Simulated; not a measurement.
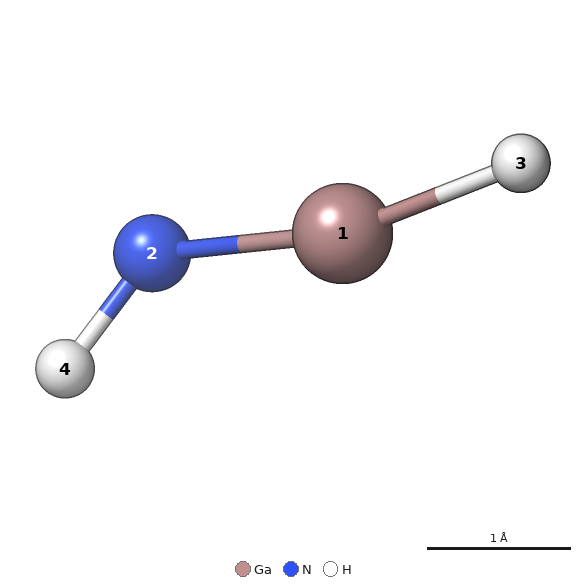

Atoms carry their numbers in the input. The geometry was computed by an optimisation with PBE0-D4/def2-TZVP.

Question: Describe the coordination of atom 2.

Answer: N2 has 2 neighbours (Ga1 at 1.69, H4 at 1.01 Å); the arrangement is bent.

The PBE0-D4/def2-TZVP relaxation behind this (4 atoms in its input) took 3.4 s on 4 threads (processor not recorded). The program was a development build.
